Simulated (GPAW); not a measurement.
# Eigenchannels: H₂ in line between two Cu chains

The transmission of H₂ in line between two Cu chains is taken apart here into eigenchannels, independent ways through the junction (PBE in GPAW, DZP basis). They are numbered by size at each energy, so that one number can stand for different waves at different energies. Both spins are treated alike.

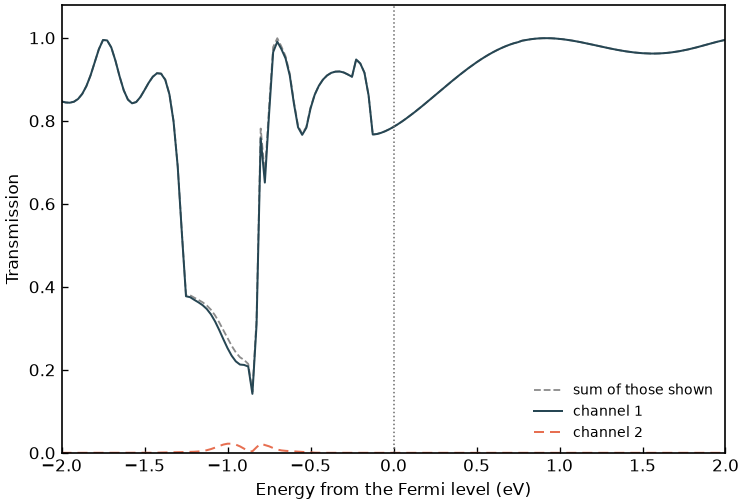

At the Fermi level channel 1, channel 2 and channel 3 pass 0.79, 0.00 and 0.00 of an electron wave for each spin; at low temperature practically all the current takes one of them. The leads are straight, evenly spaced chains, which a free chain of such atoms needn't be. Between the leads the chain isn't straight: an atom stands 1.0 Å off the axis.

Values given without a source come from calculations.

The run (GPAW, transmission, PBE, LCAO, Cu6H, 14 atoms, k-mesh 1×1×3, basis dzp, transverse mesh 1×1) took 36 s on 1 thread of Arm Neoverse V2, shared host.
